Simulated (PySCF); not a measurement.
**Run report: Kr, atomic calculation**

- system: Kr, configuration 1s2 2s2 2p6 3s2 3p6 3d10 4s1 4p6 5s1, multiplicity 3.
- method: unrestricted r2SCAN, aug-cc-pVQZ-PP with ECP10, scalar-relativistic core potential (PySCF)

### Input file
```python
from pyscf import gto, scf, dft, mp, cc
mol = gto.M(atom="Kr 0 0 0", charge=0, spin=2, symmetry="D2h",
            basis="aug-cc-pVQZ-PP",
            ecp="aug-cc-pVQZ-PP")
mf = dft.UKS(mol, xc="R2SCAN")
mf.irrep_nelec = {'Ag': (5, 3), 'B1g': (1, 1), 'B2g': (1, 1), 'B3g': (1, 1), 'B1u': (2, 2), 'B2u': (2, 2), 'B3u': (2, 2)}
mf.kernel()
```

The script is an equivalent of what the driver set up; the driver started from orbitals of its own, so the log can be shorter than this script's would be, and it computed the properties (radii, ⟨L²⟩, response) afterwards. It held the occupations shell by shell, which the script's counts by irreducible representation don't always enforce.

Hardware: 1 CPU thread, shared host.

### Log (extracts)
```
damping factor = 0
level_shift factor = 0
DIIS = <class 'pyscf.scf.diis.CDIIS'>
diis_start_cycle = 1
diis_space = 10
diis_damp = 0
SCF conv_tol = 1e-09
SCF conv_tol_grad = None
number electrons alpha = 14  beta = 12
XC functionals = R2SCAN
    J. W. Furness, A. D. Kaplan, J. Ning, J. P. Perdew, and J. Sun.,  J. Phys. Chem. Lett. 11, 8208-8215 (2020)
    J. W. Furness, A. D. Kaplan, J. Ning, J. P. Perdew, and J. Sun.,  J. Phys. Chem. Lett. 11, 9248-9248 (2020)
    J. W. Furness, A. D. Kaplan, J. Ning, J. P. Perdew, and J. Sun.,  J. Phys. Chem. Lett. 11, 8208-8215 (2020)
    J. W. Furness, A. D. Kaplan, J. Ning, J. P. Perdew, and J. Sun.,  J. Phys. Chem. Lett. 11, 9248-9248 (2020)
cycle= 1 E= -462.515543949136  delta_E= -0.00652  |g|= 0.0463  |ddm|= 0.757
cycle= 2 E= -462.515862685227  delta_E= -0.000319  |g|= 0.0198  |ddm|= 0.095
cycle= 3 E= -462.515911365915  delta_E= -4.87e-05  |g|= 0.00185  |ddm|= 0.0405
cycle= 4 E= -462.51591259038  delta_E= -1.22e-06  |g|= 0.000703  |ddm|= 0.016
cycle= 5 E= -462.515912821491  delta_E= -2.31e-07  |g|= 1.26e-05  |ddm|= 0.00555
cycle= 6 E= -462.515912821847  delta_E= -3.56e-10  |g|= 2.3e-06  |ddm|= 0.000553
converged SCF energy = -462.515912821847  <S^2> = 2.0024168  2S+1 = 3.0016108
```

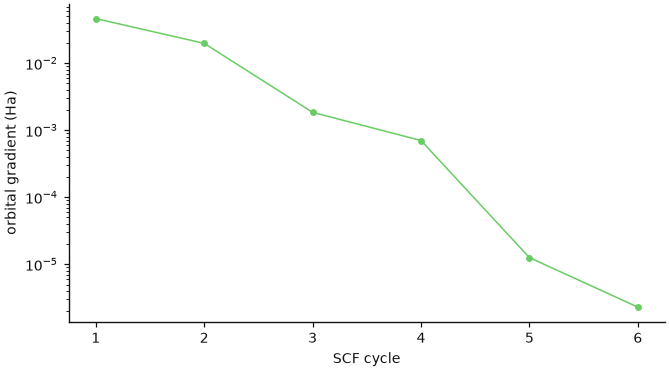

*Convergence: orbital gradient against the SCF cycle.*

The residual falls at every step. It goes from 0.046 to 2.3×10⁻⁶ in 6 steps.

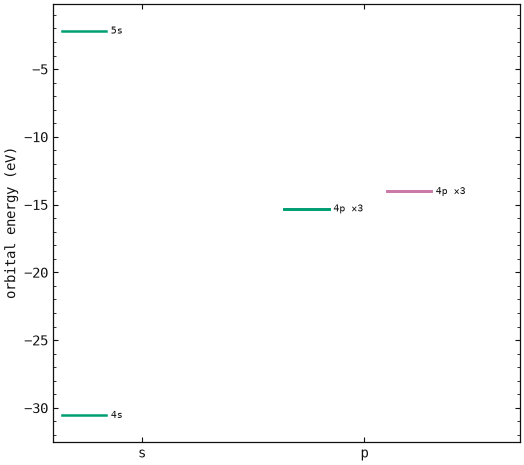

*Orbital energies of the mean field, from the top down to −30.5 eV, by angular momentum, α spin at the left of each column and β at the right; ×n counts the orbitals under one label. Empty levels that the record names by l alone aren't drawn.*

The highest filled orbital is 5s α at −2.18 eV, the lowest empty one s β at −28.8 eV.

### Results in brief

| quantity | value |
| --- | --- |
| outcome | converged |
| total energy (valence electrons, under a core potential) | −462.515913 hartree |
| ⟨S²⟩ | 2.002 |
| SCF iterations | 6 |
| CPU time | 2.7 s (integrals apart) |

### Remarks

The driver held the occupations shell by shell, and empty s levels lie below the filled 4p. This is not the ground configuration of the species.
